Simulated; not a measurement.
Input

```
crystal:
  lattice:
    - [3.3822411671, 0.0, 0.0]
    - [0.0, 3.3822411671, 0.0]
    - [0.0, 0.0, 9.3628190319]
  atoms:
    - { symbol: K, position: [0.0, 0.0, 0.0] }
    - { symbol: Ti, position: [0.5, 0.5, 0.5] }
    - { symbol: Ni, position: [0.0, 0.5, 0.6923277407] }
    - { symbol: Ni, position: [0.5, 0.0, 0.3076722593] }
    - { symbol: Ni, position: [0.0, 0.5, 0.3076722593] }
    - { symbol: Ni, position: [0.5, 0.0, 0.6923277407] }
basis:
  ecutwfc: 420
kpoints:
  mp_grid: { grid: [10, 10, 4] }
  band_path:
    path:
      - [[0.0, 0.0, 0.0], [0.0, 0.5, 0.0], [0.5, 0.5, 0.0], [0.0, 0.0, 0.0], [0.0, 0.0, 0.5], [0.0, 0.5, 0.5], [0.5, 0.5, 0.5], [0.0, 0.0, 0.5]]
      - [[0.0, 0.5, 0.0], [0.0, 0.5, 0.5]]
      - [[0.5, 0.5, 0.0], [0.5, 0.5, 0.5]]
    npoints: 14
hamiltonian:
  xc: pbe
scf:
  occupations: { method: gaussian, width: 0.1 }
  n_extra_bands: 15
output:
  forces: true
  stress: true
  eigenvalues: true
  populations: true
  dos: { projected: true, de: 0.02, nscf_kmesh: { grid: [12, 12, 5] } }
  bader: true
  write_density: true
  write_potential: true
  elf: true
  volumetric_format: npy
```

Launched as:

```sh
dft run input.yaml --threads 1 --pin off --max-ram 2560MiB --backend cpu --events-out ev --progress --plain --runs-dir out
```

Below, planes, directions and counts refer to the conventional cell (a = 3.38 Å, b = 3.38 Å, c = 9.36 Å, α = 90.00°, β = 90.00°, γ = 90.00°).

Space group P4/mmm; a generated structure, not necessarily the stable one; computed without spin polarisation.

The calculation used DFT PBE, scalar-relativistic, plane waves, PAW.

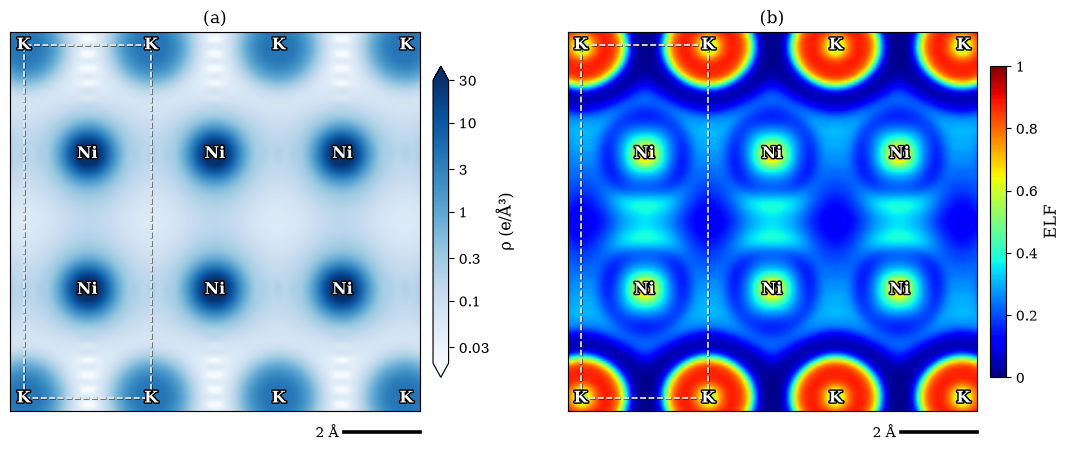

KTiNi4. (a) valence charge density (pseudo); (b) ELF on the (010) plane of the conventional cell.

Core electrons are frozen (PAW), and the valence fields are smoothed inside the atomic spheres.

Interpret the plot.

The plane passes through K and Ni nuclei.
K–Ni (3.34 Å): ρ at the midpoint is about 0.07 e/Å³; the ELF is about 0.10 at the midpoint; no localised pair shows between them.
K–K (3.38 Å): ρ is about 0.05 e/Å³ halfway; the ELF is about 0 at the midpoint: no shared electron pair shows on this line.
Between the atoms the lowest density in this plane is 0.01 e/Å³.
The features right at K and Ni lie inside the PAW spheres, where the map follows smoothed inner orbitals and isn't to be read closely.

Timing: the PBE single point behind this (6 atoms in its input) took 1.9 min on one thread of Arm Neoverse V1, with a peak memory of 0.75 GiB. The host was shared with other jobs. The program was a development build.
